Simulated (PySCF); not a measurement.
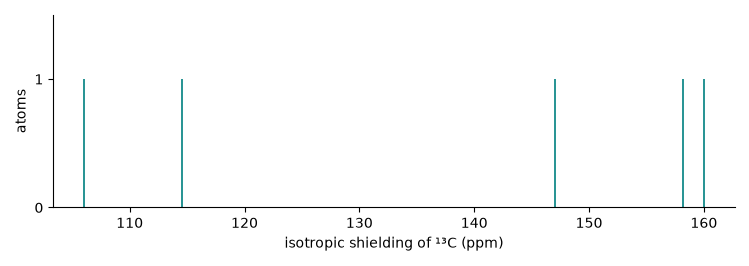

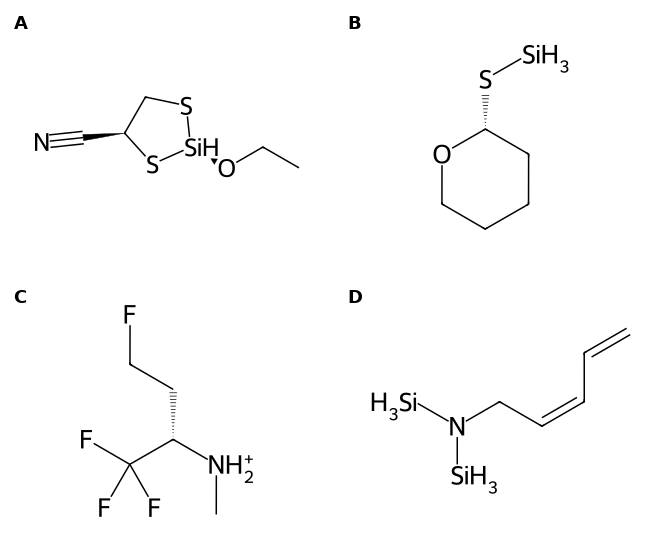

The sticks are computed shieldings of one of the molecules, for one fixed geometry (GFN2-xTB) with near-equal lines merged to their mean. Low shielding means a high chemical shift. Method: GIAO PBE0/pcSseg-1 NMR shielding, non-relativistic, gas phase (PySCF 2.14.0).

Question: Match the spectrum to a structure.

Answer: B, `[SiH3]S[C@@H]1CCCCO1`. Its 5 C atoms give lines at 106.0, 114.6, 147.1, 158.2, 160.0 ppm.

The geometry is semi-empirical. Around Si such bond lengths and angles can be off by a tenth of an ångström or more and by several degrees, and values that hang on the shape move with them.

Cost: 4 timed runs behind this (PBE0/pcSseg-1 NMR shielding; inputs of 19 to 21 atoms) took 36 to 55 s of wall time each, on one thread (processor not recorded).
